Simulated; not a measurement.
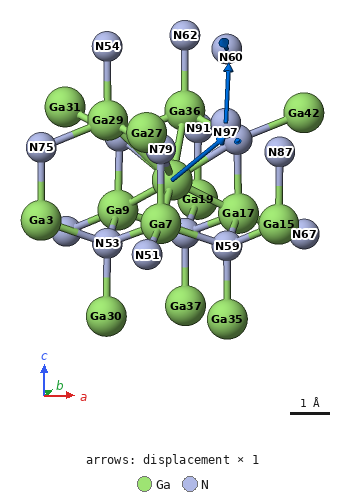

A relaxation of a defect cell of composition Ga$_{48}$N$_{49}$ (cell charge +1). The starting structure is drawn; blue arrows show the displacements, at their true length.

A ball-and-stick model of the atoms within 4.2 Å of the atom that moves most (axes of the cell of the calculation (origin shifted)), seen slightly off an axis.

Computed with DFT, PBEsol, PAW, plane waves. Settings: plane-wave cutoff 420 eV; k-point mesh 1 × 1 × 1; mesh shifted by (0.25, 0.25, 0.25); collinear spin; atoms relaxed in a fixed cell; force threshold 0.03 eV/Å; at most 80 steps.

Q: What did the optimiser do to the structure, and how much energy did it gain?

A: The atom that moves furthest is a Ga atom (2.21 Å along [3 −1 2]). By element the largest moves are Ga 2.21 Å, N 1.64 Å. The lattice vectors keep their values. Near-neighbour distances that change, for instance: Ga–Ga 2.044 → 4.282 Å, Ga–N 3.830 → 1.914 Å, Ga–N 2.100 → 3.642 Å, N–N 1.931 → 3.100 Å. New bonds form, among them: Ga–N (2.47 → 1.95 Å), Ga–N (3.83 → 1.91 Å), N–N (1.96 → 1.27 Å). Bonds break, among them: Ga–N (2.10 → 3.64 Å). Among the angles between lasting bonds that change: Ga–N–Ga 169.7° → 110.0°, Ga–N–Ga 170.0° → 115.5°, Ga–N–Ga 60.5° → 100.5°. The energy falls by 14.040 eV per cell of the calculation in 25 geometry steps. Largest force component: 5.3 eV/Å at the start, 0.027 eV/Å at the end. The program noted that the starting moments weren't kept. The run may lie on a higher electronic state than the lowest, so the end point isn't shown to be the ground-state structure.

Limits of the set-up: the cell is charged, on a uniform background, and energies carry no finite-size correction.

The PBEsol relaxation behind this (97 atoms in its input) took 48 s (wall time) on one NVIDIA GB200 GPU, with 8 threads of Arm Neoverse V2. Launch command: `dft run in.yaml --threads 8 --pin off --max-ram 118750MiB --runs-dir r --events-out ev --progress --plain --backend cuda --devices 0, --max-vram 170GiB`. The host was shared, and the program was a development build.
